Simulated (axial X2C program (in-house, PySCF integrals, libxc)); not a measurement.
## Run report: AcAl, relativistic diatomic calculation

AcAl. The reference is closed-shell AcAl; the roots are vertical excitation energies. The distance is the PBE0 minimum at charge 0. Computed at this level: EOM-EE-CCSD, two-component X2C with atomic mean-field Coulomb and Gaunt terms, Ac dyall-cv3z, Al dyall-av3z (cores contracted) (axial X2C program (in-house, PySCF integrals, libxc)).

## Input
```
{"zs": [89, 13], "q": 0, "bas": ["dyall-cv3z", "dyall-av3z"], "r0": 3.12, "eom": "ee", "thr": -2.0, "nmax": 88}
```

The line is the task of a batch: nuclear charges, charge, bases, a first guess of the distance and further settings. This report covers the levels named above. The log is that of the reference distance 3.033 Å.

The run was one of a batch that the task file lists, launched with:
```bash
python <driver script> task.json out
```

## Output
```
two-component X2C + atomic mean field  HF
basis functions 267  fitting functions 1290  grid points 5083
iter        total energy     max residual
   1     -25961.221278113     5.03e+01
   2     -25962.875690629     4.82e+01
   3     -25964.235376459     4.66e+01
   4     -25965.204600166     4.38e+01
   5     -25966.611944231     2.52e+01
   6     -25967.365100356     6.11e+00
   7     -25967.457997062     1.07e+00
   8     -25967.505238850     2.40e+00
   9     -25967.525248955     8.35e-01
  10     -25967.535661622     1.93e-01
  11     -25967.539765856     2.02e-01
  12     -25967.541650915     1.22e-01
  13     -25967.542588159     4.41e-02
  14     -25967.542969440     6.59e-02
  15     -25967.543124879     2.26e-02
  16     -25967.543206683     1.62e-02
  17     -25967.543271000     2.25e-02
  18     -25967.543321380     1.20e-02
  19     -25967.543351233     6.59e-03
  20     -25967.543366032     8.44e-03
  21     -25967.543373388     6.50e-03
  22     -25967.543377313     2.79e-03
  23     -25967.543379259     1.71e-03
  24     -25967.543380097     2.23e-03
  25     -25967.543380493     9.21e-04
  26     -25967.543380732     6.97e-04
  27     -25967.543380893     5.80e-04
  28     -25967.543380988     3.17e-04
  29     -25967.543381038     2.62e-04
  30     -25967.543381063     3.07e-04
  31     -25967.543381076     1.11e-04
  32     -25967.543381083     1.14e-04
  33     -25967.543381086     7.60e-05
  34     -25967.543381088     4.73e-05
  35     -25967.543381090     3.19e-05
  36     -25967.543381090     3.27e-05
  37     -25967.543381090     1.76e-05
  38     -25967.543381091     1.61e-05
  39     -25967.543381091     1.69e-05
  40     -25967.543381091     1.68e-05
  41     -25967.543381091     7.46e-06
  42     -25967.543381091     4.77e-06
  43     -25967.543381091     4.94e-06
  44     -25967.543381091     2.17e-06
  45     -25967.543381091     5.53e-07
converged
one-electron -35678.26843297  Coulomb 10004.15001196  exact exchange -468.16155550  xc functional 0.00000000  nuclear repulsion 201.86549061  atomic mean-field constant -27.12889520
correlated 14  virtual 340  natural virtual 88  E(MP2) -0.285628698  MP2 remainder -0.068075919
iter   CCSD correlation   residual
   1     -0.230689765   1.95e-01
   2     -0.241640788   1.02e-01
   3     -0.244566261   5.62e-02
   4     -0.245237143   3.27e-02
   5     -0.245741483   1.79e-02
   6     -0.245846192   9.84e-03
   7     -0.245864425   5.74e-03
   8     -0.245917260   4.38e-03
   9     -0.245891494   3.50e-03
  10     -0.245918942   2.69e-03
  11     -0.245908678   1.91e-03
  12     -0.245925217   1.37e-03
  13     -0.245926819   9.25e-04
  14     -0.245932123   5.60e-04
  15     -0.245934876   2.99e-04
  16     -0.245936296   1.70e-04
  17     -0.245937528   8.58e-05
  18     -0.245938295   4.55e-05
  19     -0.245938654   2.61e-05
  20     -0.245939007   1.54e-05
  21     -0.245939043   9.64e-06
  22     -0.245939143   6.82e-06
  23     -0.245939147   4.69e-06
(T) -0.013846653047339017  T1 0.0590  D1 0.1468  max T2 0.108
EOM-EE-CCSD roots
2*Omega      energy/Eh   energy/eV  one-particle weight
    0       0.00702464      0.1912      0.929
    0       0.01472369      0.4007      0.910
    0       0.03304227      0.8991      0.906
    0       0.04632194      1.2605      0.876
    0       0.04645721      1.2642      0.945
    2      -0.00155939     -0.0424      0.933
    2       0.01425949      0.3880      0.919
    2       0.03036004      0.8261      0.909
    2       0.03609833      0.9823      0.916
    4       0.00999097      0.2719      0.926
    4       0.02792867      0.7600      0.903
    4       0.04584006      1.2474      0.921
    6       0.05449034      1.4828      0.937
```

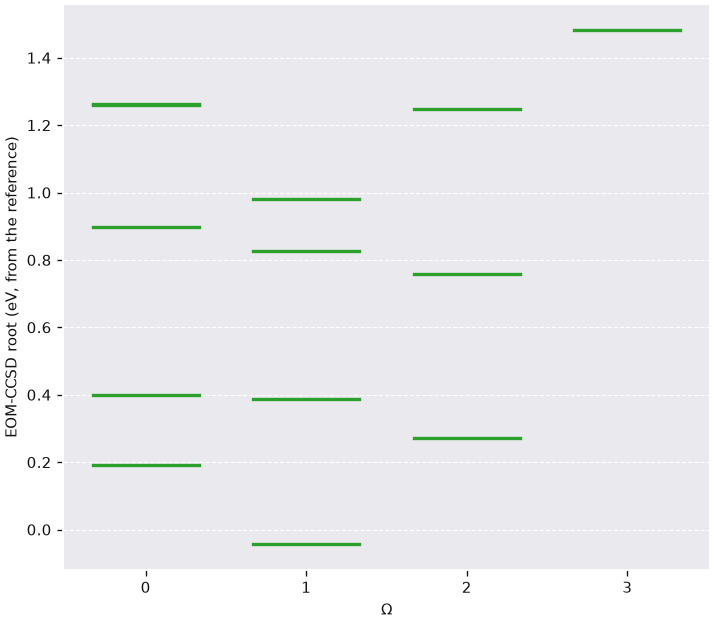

Fig. 1: EOM-CCSD roots by Ω at 3.03 Å. The lowest has Ω = 1 and lies at −0.042 eV, with one-particle weight 0.93.

## Summary

- outcome: converged
- HF energy of the reference AcAl: −25967.54338 hartree
- MP2 energy of the reference AcAl: −25967.82901 hartree
- CCSD energy of the reference AcAl (with the MP2 share of the virtual spinors left out of the coupled-cluster step): −25967.85740 hartree
- CCSD(T) energy of the reference AcAl: −25967.87124 hartree
- T1 diagnostic (spinor form; for a closed shell √2 times the usual value): 0.059
- hardware: 1 thread of Arm Neoverse V2, 24 GiB of memory available, shared host
- wall time: 63 s
- peak memory: 0.92 GiB
